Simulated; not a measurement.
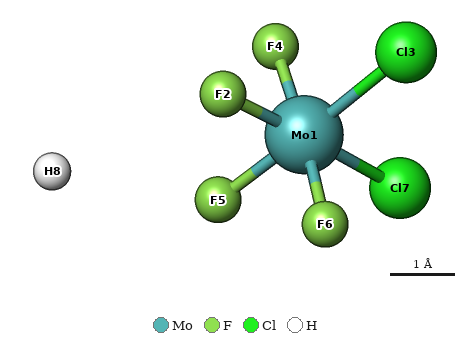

Fig. 1: The structure as given in the input (ball-and-stick view, seen at a tilt; atoms are numbered from 1 in the order of the input). Sticks mark near contacts. Bond lengths as drawn: Cl–Mo 2.29 Å and F–Mo 1.85 to 1.86 Å.

# Nudged elastic band of MoHCl2F4

- system: MoHCl2F4, multiplicity 2
- method: UKS PBE/def2-SVP

It belongs to a series of runs on one base structure; here: band between the two ends. Figures and captions count atoms from 1; the log counts them from 0 in places.

## Input file
```yaml
crystal:
  periodic: [false, false, false]
  atoms:
    - { symbol: Mo, position_ang: [0.268007, 0.0, -0.043826] }
    - { symbol: F, position_ang: [0.839001, 0.0, 1.7239] }
    - { symbol: Cl, position_ang: [2.449958, 0.0, -0.743319] }
    - { symbol: F, position_ang: [0.239486, 1.848858, 0.010783] }
    - { symbol: F, position_ang: [-1.475138, 0.0, 0.597371] }
    - { symbol: F, position_ang: [0.239486, -1.848859, 0.010783] }
    - { symbol: Cl, position_ang: [-0.52279, 0.0, -2.194199] }
    - { symbol: H, position_ang: [-1.498009, 0.0, 3.588508] }
magnetization:
  spin_polarized: true
  initial_magnetization: 1
basis:
  gaussian: { orbitals: def2-SVP }
hamiltonian:
  xc: pbe
neb:
  order_check: false
  images: 9
  f_tol: 0.03
  max_iterations: 60
  final_atoms:
    - { symbol: Mo, position_ang: [-0.17825882, -0.00023287, -0.06600959] }
    - { symbol: F, position_ang: [0.05231129, -0.00422746, 2.25643273] }
    - { symbol: Cl, position_ang: [2.16910029, 0.00166741, 0.35656586] }
    - { symbol: F, position_ang: [-0.21433423, 1.79344388, 0.31451522] }
    - { symbol: F, position_ang: [-2.05718637, -0.00165738, -0.06035907] }
    - { symbol: F, position_ang: [-0.21170578, -1.79462541, 0.31174296] }
    - { symbol: Cl, position_ang: [-0.03710135, 0.00096172, -2.30547321] }
    - { symbol: H, position_ang: [1.01717598, 0.00466912, 2.1425861] }
  initial_path:
    images:
      - { positions_ang: [[0.268007, 0.0, -0.043826], [0.839001, 0.0, 1.7239], [2.449958, 0.0, -0.743319], [0.239486, 1.848858, 0.010783], [-1.475138, 0.0, 0.597371], [0.239486, -1.848859, 0.010783], [-0.52279, 0.0, -2.194199], [-1.498009, 0.0, 3.588508]] }
      - { positions_ang: [[0.2121906, -3.0e-08, -0.03462074], [0.68115318, -2.0e-08, 1.7833768], [2.41954182, -2.0e-08, -0.60812931], [0.1893738, 1.83308637, 0.00906646], [-1.53616482, -3.0e-08, 0.48899838], [0.1893738, -1.83308723, 0.00906647], [-0.43436118, -3.0e-08, -2.21670956], [-1.18110621, -2.0e-08, 3.51895251]] }
      - { positions_ang: [[0.1563742, -5.0e-08, -0.02541547], [0.52330535, -4.0e-08, 1.8428536], [2.38912565, -5.0e-08, -0.47293963], [0.1392616, 1.81731475, 0.00734992], [-1.59719163, -6.0e-08, 0.38062575], [0.13926161, -1.81731545, 0.00734994], [-0.34593236, -7.0e-08, -2.23922012], [-0.86420342, -3.0e-08, 3.44939702]] }
      - { positions_ang: [[0.1005578, -8.0e-08, -0.01621021], [0.36545753, -6.0e-08, 1.90233039], [2.35870947, -7.0e-08, -0.33774994], [0.08914939, 1.80154312, 0.00563337], [-1.65821845, -9.0e-08, 0.27225313], [0.08914941, -1.80154368, 0.00563341], [-0.25750353, -1.0e-07, -2.26173068], [-0.54730063, -5.0e-08, 3.37984154]] }
      - { positions_ang: [[0.0447414, -1.0e-07, -0.00700495], [0.20760971, -8.0e-08, 1.96180719], [2.3282933, -9.0e-08, -0.20256026], [0.03903719, 1.7857715, 0.00391683], [-1.71924526, -1.2e-07, 0.1638805], [0.03903721, -1.7857719, 0.00391687], [-0.16907471, -1.3e-07, -2.28424124], [-0.23039784, -7.0e-08, 3.31028605]] }
      - { positions_ang: [[-0.011075, -1.3e-07, 0.00220032], [0.04976188, -1.0e-07, 2.02128399], [2.29787712, -1.1e-07, -0.06737057], [-0.01107501, 1.76999987, 0.00220029], [-1.78027208, -1.4e-07, 0.05550788], [-0.01107498, -1.77000013, 0.00220034], [-0.08064589, -1.7e-07, -2.3067518], [0.08650495, -8.0e-08, 3.24073056]] }
      - { positions_ang: [[-0.04451176, -4.668e-05, -0.01144167], [0.05027177, -0.00084557, 2.06831374], [2.27212176, 0.00033339, 0.01741671], [-0.05172686, 1.77468867, 0.06466327], [-1.83565493, -0.00033159, 0.03233449], [-0.05120114, -1.77492519, 0.06410887], [-0.07193698, 0.00019221, -2.30649609], [0.27263916, 0.00093376, 3.02110167]] }
      - { positions_ang: [[-0.07794853, -9.323e-05, -0.02508365], [0.05078165, -0.00169105, 2.11534349], [2.24636639, 0.0006669, 0.102204], [-0.0923787, 1.77937747, 0.12712626], [-1.89103779, -0.00066304, 0.0091611], [-0.0913273, -1.77985024, 0.12601739], [-0.06322807, 0.00038459, -2.30624037], [0.45877336, 0.0018676, 2.80147278]] }
      - { positions_ang: [[-0.11138529, -0.00013978, -0.03872563], [0.05129153, -0.00253652, 2.16237324], [2.22061102, 0.0010004, 0.18699129], [-0.13303054, 1.78406627, 0.18958925], [-1.94642065, -0.00099449, -0.01401229], [-0.13145346, -1.7847753, 0.18792591], [-0.05451917, 0.00057697, -2.30598465], [0.64490757, 0.00280144, 2.58184389]] }
      - { positions_ang: [[-0.14482206, -0.00018633, -0.05236761], [0.05180141, -0.00338199, 2.20940298], [2.19485566, 0.00133391, 0.27177857], [-0.17368239, 1.78875508, 0.25205223], [-2.00180351, -0.00132593, -0.03718568], [-0.17157962, -1.78970036, 0.24983444], [-0.04581026, 0.00076935, -2.30572893], [0.83104177, 0.00373528, 2.36221499]] }
      - { positions_ang: [[-0.17825882, -0.00023287, -0.06600959], [0.05231129, -0.00422746, 2.25643273], [2.16910029, 0.00166741, 0.35656586], [-0.21433423, 1.79344388, 0.31451522], [-2.05718637, -0.00165738, -0.06035907], [-0.21170578, -1.79462541, 0.31174296], [-0.03710135, 0.00096172, -2.30547321], [1.01717598, 0.00466912, 2.1425861]] }
```

Hardware: 4 threads of Arm Neoverse V2, 24 GiB of memory available, shared host.

Command:
```bash
dft run input.yaml --threads 4 --pin off --max-ram 5120MiB --backend cpu --events-out ev --progress --plain --runs-dir out
```

## Output
```
Engine: dft, aarch64-unknown-linux-gnu
Functional definition: PBE
  parameter kappa = 0.804
  parameter beta = 0.06672455060314922
  exchange = pbe_x(kappa = kappa, mu = beta*pi^2/3)
  correlation = pbe_c(beta = beta)
1343 factors; their error is unknown
mean field evaluation 1: about -37742.5829 eV, gradient 5.3e1 eV
mean field evaluation 2: about -37441.9776 eV, gradient 2.5e2 eV
mean field evaluation 4: about -37742.8638 eV, gradient 4.9e1 eV
mean field evaluation 8: about -37752.9226 eV, gradient 2.7e-1 eV
mean field evaluation 16: about -37752.8537 eV, gradient 7.0e-3 eV
mean field evaluation 32: about -37749.5222 eV, gradient 1.2e0 eV
mean field evaluation 64: about -37750.0502 eV, gradient 1.3e-2 eV
mean field evaluation 96: about -37749.3725 eV, gradient 3.1e0 eV
mean field -37752.85365279 eV, -1387.3917819366 hartree, gradient 3.1e-5 eV, S^2 0.750047; 7 other end points of the search recorded, 0 dependent functions left out
the calculation of the forces begins
reference -37752.85372881 eV, -1387.3917847305 hartree; 43, 42 occupied and 85, 86 virtual orbitals, 1343 factors
1343 factors; their error is unknown
mean field evaluation 128: about -37755.1720 eV, gradient 1.0e-3 eV
mean field -37755.17198954 eV, -1387.4769792410 hartree, gradient 2.2e-5 eV, S^2 0.753298; 6 other end points of the search recorded, 0 dependent functions left out
[... from here on the field's lines of each further geometry are left out, up to the last ...]
NEB iter   1: max|band force component| = 2.250e1 eV/Å  barrier→ = 0.4143 eV  barrier← = 2.7326 eV  Δτ_max = 0.2000 Å  (3094 SCF iters)
NEB iter   2: max|band force component| = 5.072e0 eV/Å  barrier→ = 0.0952 eV  barrier← = 2.4136 eV  Δτ_max = 0.2000 Å  (493 SCF iters)
NEB iter   3: max|band force component| = 7.544e0 eV/Å  barrier→ = 0.0349 eV  barrier← = 2.3533 eV  Δτ_max = 0.1007 Å  (398 SCF iters)
NEB iter   4: max|band force component| = 2.614e0 eV/Å  barrier→ = 0.0332 eV  barrier← = 2.3515 eV  Δτ_max = 0.2000 Å  (408 SCF iters)
NEB iter   5: max|band force component| = 9.680e0 eV/Å  barrier→ = 0.0418 eV  barrier← = 2.3602 eV  Δτ_max = 0.0998 Å  (384 SCF iters)
NEB iter   6: max|band force component| = 5.884e0 eV/Å  barrier→ = 0.0361 eV  barrier← = 2.3544 eV  Δτ_max = 0.1912 Å  (379 SCF iters)
NEB iter   7: max|band force component| = 2.423e0 eV/Å  barrier→ = 0.0291 eV  barrier← = 2.3475 eV  Δτ_max = 0.1618 Å  (365 SCF iters)
NEB iter   8: max|band force component| = 8.763e-1 eV/Å  barrier→ = 0.0223 eV  barrier← = 2.3406 eV  Δτ_max = 0.0605 Å  (368 SCF iters)
NEB iter   9: max|band force component| = 1.721e-1 eV/Å  barrier→ = 0.0215 eV  barrier← = 2.3398 eV  CI = image 2  Δτ_max = 0.1991 Å  (363 SCF iters)
NEB iter  10: max|band force component| = 1.578e-1 eV/Å  barrier→ = 0.0213 eV  barrier← = 2.3396 eV  CI = image 2  Δτ_max = 0.1998 Å  (377 SCF iters)
NEB iter  11: max|band force component| = 3.353e-1 eV/Å  barrier→ = 0.0209 eV  barrier← = 2.3393 eV  CI = image 2  Δτ_max = 0.1006 Å  (407 SCF iters)
NEB iter  12: max|band force component| = 2.308e-1 eV/Å  barrier→ = 0.0207 eV  barrier← = 2.3390 eV  CI = image 2  Δτ_max = 0.2000 Å  (375 SCF iters)
NEB iter  13: max|band force component| = 7.585e-1 eV/Å  barrier→ = 0.0206 eV  barrier← = 2.3389 eV  CI = image 2  Δτ_max = 0.0999 Å  (391 SCF iters)
NEB iter  14: max|band force component| = 6.119e-1 eV/Å  barrier→ = 0.0205 eV  barrier← = 2.3389 eV  CI = image 2  Δτ_max = 0.1006 Å  (366 SCF iters)
NEB iter  15: max|band force component| = 7.008e-1 eV/Å  barrier→ = 0.0205 eV  barrier← = 2.3389 eV  CI = image 2  Δτ_max = 0.0499 Å  (373 SCF iters)
NEB iter  16: max|band force component| = 7.195e-2 eV/Å  barrier→ = 0.0205 eV  barrier← = 2.3388 eV  CI = image 2  Δτ_max = 0.1000 Å  (354 SCF iters)
NEB iter  17: max|band force component| = 8.700e-2 eV/Å  barrier→ = 0.0205 eV  barrier← = 2.3388 eV  CI = image 2  Δτ_max = 0.0262 Å  (335 SCF iters)
NEB iter  18: max|band force component| = 3.179e-2 eV/Å  barrier→ = 0.0205 eV  barrier← = 2.3388 eV  CI = image 2  Δτ_max = 0.0092 Å  (334 SCF iters)
the calculation of the forces begins
reference -37755.09980614 eV, -1387.4743265497 hartree; 43, 42 occupied and 85, 86 virtual orbitals, 1343 factors
1343 factors; their error is unknown
mean field evaluation 2752: about -37752.8332 eV, gradient 1.7e-3 eV
mean field evaluation 2784: about -37750.3704 eV, gradient 7.0e-3 eV
mean field evaluation 2816: about -37750.4059 eV, gradient 8.2e-1 eV
mean field -37752.83315814 eV, -1387.3910287722 hartree, gradient 7.3e-5 eV, S^2 0.756626; 8 other end points of the search recorded, 0 dependent functions left out
the calculation of the forces begins
reference -37752.83323191 eV, -1387.3910314832 hartree; 43, 42 occupied and 85, 86 virtual orbitals, 1343 factors
NEB iter  19: max|band force component| = 1.489e-2 eV/Å  barrier→ = 0.0205 eV  barrier← = 2.3388 eV  CI = image 2  Δτ_max = 0.0000 Å  (2078 SCF iters)
```

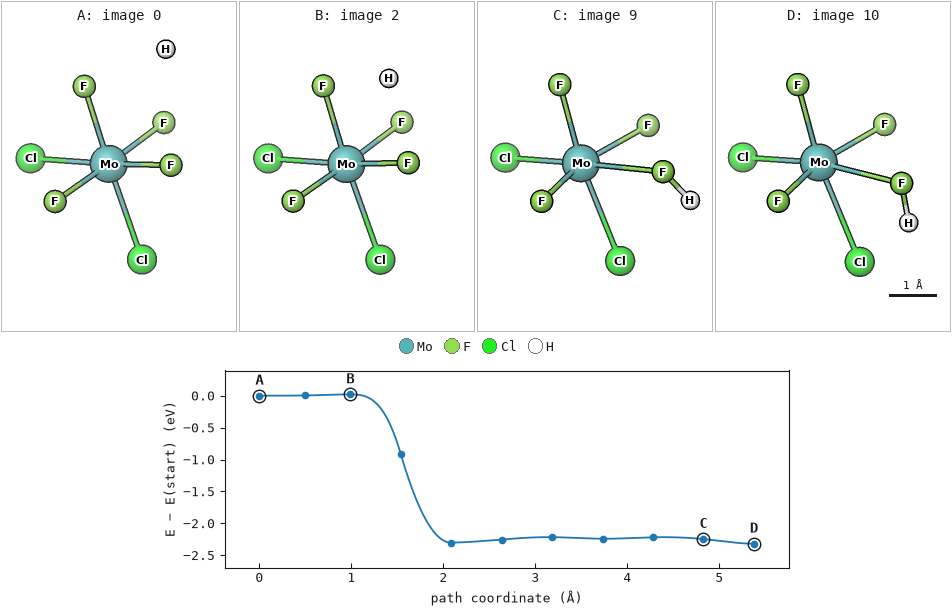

Fig. 2: Images of the last band (counted from 0; ball-and-stick, seen at a tilt) above the energy along the path; the line is a cubic interpolation that uses the forces. The highest image is number 2, 0.020 eV above the start and 2.339 eV above the end (the climbing image); the end lies 2.318 eV below the start. A further maximum stands at image 6, −2.216 eV from the start, so the path isn't one elementary step. A further maximum stands at image 8, −2.218 eV from the start, so the path isn't one elementary step. The path is 5.38 Å long. The band converged in 19 iterations.

```
Total energy: -37752.83323191 eV, -1387.3910314832 hartree
Atom 0 at     0.228321    -0.000000     0.055687 Å, force     0.000745    -0.000000    -0.000254 eV/Å
Atom 1 at     0.703972    -0.000000     1.871604 Å, force     0.000374     0.000000     0.000420 eV/Å
Atom 2 at     2.429258    -0.000000    -0.576157 Å, force    -0.000159     0.000000    -0.000018 eV/Å
Atom 3 at     0.188679     1.847614     0.132390 Å, force     0.000106    -0.000041    -0.000205 eV/Å
Atom 4 at    -1.530336    -0.000000     0.710463 Å, force    -0.001040     0.000000     0.000644 eV/Å
Atom 5 at     0.188679    -1.847615     0.132389 Å, force     0.000106     0.000041    -0.000205 eV/Å
Atom 6 at    -0.518167     0.000000    -2.108835 Å, force    -0.000003    -0.000000     0.000365 eV/Å
Atom 7 at    -1.150406     0.000001     2.732459 Å, force    -0.000128     0.000000    -0.000747 eV/Å
Dipole moment:     0.003057     0.000000    -0.005333 e Å
this run last wrote the band of iteration 19 to [file]
```

## The last band as extended XYZ (Å, eV, eV/Å)
```
8
Properties=species:S:1:pos:R:3:forces:R:3 image=0 energy=-37752.85365
Mo    0.2680    0.0000   -0.0438    0.0027   0.0000   0.0057
F     0.8390    0.0000    1.7239   -0.0038   0.0000  -0.0049
Cl    2.4500    0.0000   -0.7433   -0.0014   0.0000  -0.0007
F     0.2395    1.8489    0.0108    0.0026  -0.0001   0.0001
F    -1.4751    0.0000    0.5974   -0.0023   0.0000   0.0007
F     0.2395   -1.8489    0.0108    0.0026   0.0001   0.0001
Cl   -0.5228    0.0000   -2.1942   -0.0008   0.0000  -0.0006
H    -1.4980    0.0000    3.5885    0.0003   0.0000  -0.0006
8
Properties=species:S:1:pos:R:3:forces:R:3 image=1 energy=-37752.85010
Mo    0.2431    0.0000    0.0131    0.0009   0.0000  -0.0020
F     0.7953    0.0000    1.7898    0.0024   0.0000  -0.0024
Cl    2.4292    0.0000   -0.6735    0.0005   0.0000  -0.0021
F     0.2122    1.8488    0.0750    0.0011   0.0000  -0.0018
F    -1.5054    0.0000    0.6491    0.0007   0.0000  -0.0032
F     0.2122   -1.8488    0.0750    0.0011   0.0000  -0.0018
Cl   -0.5330    0.0000   -2.1429    0.0011   0.0000  -0.0017
H    -1.3136    0.0000    3.1643   -0.0078   0.0000   0.0150
8
Properties=species:S:1:pos:R:3:forces:R:3 image=2 energy=-37752.83316
Mo    0.2283    0.0000    0.0557    0.0007   0.0000  -0.0003
F     0.7040    0.0000    1.8716    0.0004   0.0000   0.0004
Cl    2.4293    0.0000   -0.5762   -0.0002   0.0000   0.0000
F     0.1887    1.8476    0.1324    0.0001   0.0000  -0.0002
F    -1.5303    0.0000    0.7105   -0.0010   0.0000   0.0006
F     0.1887   -1.8476    0.1324    0.0001   0.0000  -0.0002
Cl   -0.5182    0.0000   -2.1088    0.0000   0.0000   0.0004
H    -1.1504    0.0000    2.7325   -0.0001   0.0000  -0.0007
8
Properties=species:S:1:pos:R:3:forces:R:3 image=3 energy=-37753.76744
Mo    0.2135    0.0000    0.0005   -0.2448   0.0000  -0.6227
F     0.3700    0.0000    2.0900   -3.0432   0.0000   2.0984
Cl    2.4607    0.0000   -0.5015    0.0629   0.0000   0.0882
F     0.1960    1.8407    0.1585    0.0079  -0.0724   0.2359
F    -1.5784    0.0000    0.7123   -0.4087   0.0000   0.4839
F     0.1960   -1.8407    0.1585    0.0079   0.0724   0.2359
Cl   -0.4480    0.0000   -2.1514    0.0092   0.0000  -0.2833
H    -0.8698    0.0000    2.4831    3.6089   0.0000  -2.2363
8
Properties=species:S:1:pos:R:3:forces:R:3 image=4 energy=-37755.15529
Mo    0.2157   -0.0007   -0.0584    0.0050   0.0152   0.0022
F     0.1649   -0.0025    2.2953    0.0250  -0.0051  -0.0256
Cl    2.4654   -0.0025   -0.5346    0.0039  -0.0013   0.0150
F     0.2618    1.7872    0.3476   -0.0077   0.0023  -0.0316
F    -1.6040    0.0020    0.6612    0.0011  -0.0031   0.0062
F     0.2561   -1.7903    0.3394   -0.0099  -0.0060  -0.0269
Cl   -0.4298    0.0075   -2.2080    0.0113  -0.0027   0.0114
H    -0.7901   -0.0007    2.1075   -0.0287   0.0006   0.0493
8
Properties=species:S:1:pos:R:3:forces:R:3 image=5 energy=-37755.10649
Mo    0.1492   -0.0298   -0.1049    0.0150   0.0135   0.0059
F     0.2544   -0.0650    2.2579    0.0099   0.0334   0.0003
Cl    2.4437    0.0038   -0.3814    0.0091  -0.0071  -0.0146
F     0.1576    1.7500    0.3634    0.0233   0.0168  -0.0263
F    -1.6878   -0.0319    0.4389    0.0186   0.0175   0.0477
F     0.1748   -1.8295    0.2502    0.0045   0.0096   0.0113
Cl   -0.3017    0.0411   -2.3040   -0.0131  -0.0079   0.0097
H    -0.6501    0.1613    2.4300   -0.0673  -0.0759  -0.0338
8
Properties=species:S:1:pos:R:3:forces:R:3 image=6 energy=-37755.06966
Mo    0.0938   -0.0662   -0.1271   -0.0019  -0.0002   0.0005
F     0.2142   -0.2301    2.2525   -0.0025  -0.0030   0.0001
Cl    2.4031   -0.0043   -0.3261   -0.0018   0.0007   0.0029
F     0.0952    1.6751    0.4929   -0.0036  -0.0030   0.0036
F    -1.7695   -0.0673    0.2479   -0.0026  -0.0027  -0.0058
F     0.1195   -1.8701    0.1760   -0.0011  -0.0009  -0.0011
Cl   -0.2517    0.1195   -2.3394    0.0020   0.0012  -0.0005
H    -0.3646    0.4433    2.5734    0.0115   0.0079   0.0002
8
Properties=species:S:1:pos:R:3:forces:R:3 image=7 energy=-37755.09412
Mo    0.0295   -0.0992   -0.1187   -0.0019   0.0135   0.0061
F     0.0928   -0.3024    2.2587   -0.0045   0.0043   0.0040
Cl    2.3510   -0.0689   -0.1920   -0.0034  -0.0022  -0.0008
F     0.0477    1.6093    0.6205   -0.0064  -0.0022  -0.0091
F    -1.8496   -0.0511    0.1032   -0.0034  -0.0025   0.0003
F     0.0028   -1.9068    0.1290    0.0004  -0.0030  -0.0020
Cl   -0.1738    0.2035   -2.3365    0.0078   0.0001   0.0036
H     0.0395    0.6155    2.4858    0.0115  -0.0079  -0.0021
8
Properties=species:S:1:pos:R:3:forces:R:3 image=8 energy=-37755.07152
Mo   -0.0445   -0.0752   -0.1275    0.0106  -0.0049  -0.0025
F    -0.0063   -0.2485    2.2527    0.0032  -0.0097  -0.0009
Cl    2.2860   -0.0918   -0.0236    0.0022  -0.0050  -0.0129
F    -0.0299    1.6616    0.5087    0.0077  -0.0024   0.0098
F    -1.9296   -0.0089   -0.0191    0.0031   0.0012   0.0058
F    -0.1104   -1.8771    0.1733    0.0014  -0.0018  -0.0008
Cl   -0.0935    0.1282   -2.3645   -0.0044   0.0030   0.0000
H     0.4683    0.5118    2.5500   -0.0237   0.0196   0.0014
8
Properties=species:S:1:pos:R:3:forces:R:3 image=9 energy=-37755.09973
Mo   -0.1073   -0.0419   -0.1109   -0.0122   0.0081   0.0085
F    -0.0572   -0.0921    2.2539   -0.0195   0.0347  -0.0016
Cl    2.2272   -0.0582    0.1511   -0.0149   0.0202   0.0523
F    -0.1084    1.7315    0.3807   -0.0281   0.0192  -0.0281
F    -1.9901   -0.0045   -0.0400   -0.0159  -0.0054  -0.0118
F    -0.1590   -1.8405    0.2364   -0.0061   0.0098   0.0086
Cl   -0.0739    0.0564   -2.3538    0.0130  -0.0096   0.0012
H     0.8088    0.2493    2.4325    0.0839  -0.0771  -0.0291
8
Properties=species:S:1:pos:R:3:forces:R:3 image=10 energy=-37755.17199
Mo   -0.1783   -0.0002   -0.0660    0.0047  -0.0112   0.0057
F     0.0523   -0.0042    2.2564    0.0087   0.0109   0.0025
Cl    2.1691    0.0017    0.3566    0.0019   0.0030  -0.0025
F    -0.2143    1.7934    0.3145   -0.0012   0.0019   0.0007
F    -2.0572   -0.0017   -0.0604   -0.0019   0.0008  -0.0019
F    -0.2117   -1.7946    0.3117    0.0000   0.0025  -0.0037
Cl   -0.0371    0.0010   -2.3055   -0.0011   0.0007  -0.0007
H     1.0172    0.0047    2.1426   -0.0111  -0.0086  -0.0001
```

## Key numbers

| quantity | value |
| --- | --- |
| outcome | converged |
| highest image above the start | 0.021 eV |
| highest image above the end | 2.339 eV |
| wall time | 11 min (CPU time 41 min) |
| peak memory | 0.39 GiB |

## Notes

Whether the highest image is a saddle point, and of what order, was not checked.
